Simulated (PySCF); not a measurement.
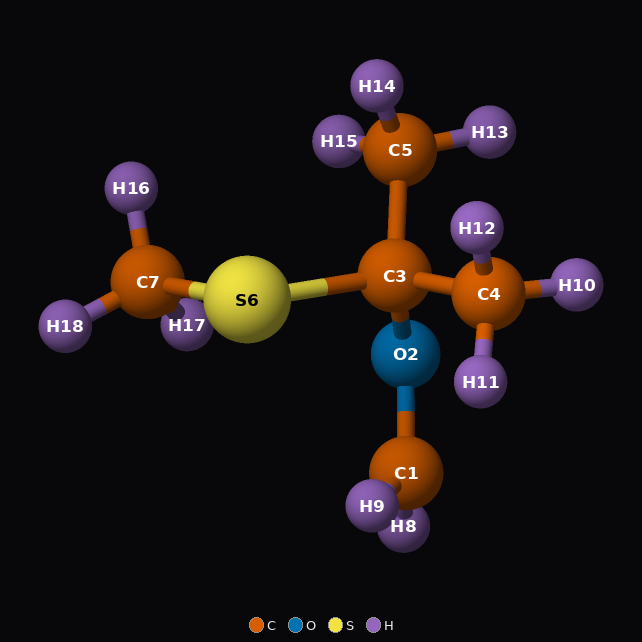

The species is neutral and a spin doublet. Computed geometry: GFN2-xTB optimisation. No frequency run is at hand to confirm it as a minimum. Level of theory: UKS B3LYP, pcH-1 on C H O S, non-relativistic (PySCF 2.14.0).

Give the isotropic hyperfine couplings (Fermi-contact term alone) of C1, O2, C3, C4, C5, S6, C7, H8, H9, H10, H11, H12, H13, H14, H15, H16, H17, H18.

| atom | isotope | a_iso (MHz) |
| --- | --- | --- |
| C1 | 13C | 136.3 |
| O2 | 17O | −20.6 |
| C3 | 13C | −4.6 |
| C4 | 13C | −0.3 |
| C5 | 13C | −1.3 |
| S6 | 33S | −0.1 |
| C7 | 13C | −0.8 |
| H8 | 1H | −46.3 |
| H9 | 1H | −42.1 |
| H10 | 1H | −0.9 |
| H11 | 1H | 1.5 |
| H12 | 1H | −2.2 |
| H13 | 1H | −0.3 |
| H14 | 1H | −1.2 |
| H15 | 1H | −0.2 |
| H16 | 1H | −0.2 |
| H17 | 1H | 0.2 |
| H18 | 1H | 0.6 |

Run time: the PySCF run behind this (18 atoms in its input) took 1.8 min of wall time on one thread of Arm Neoverse V2, with a peak memory of 0.97 GiB. The host was shared with other jobs.
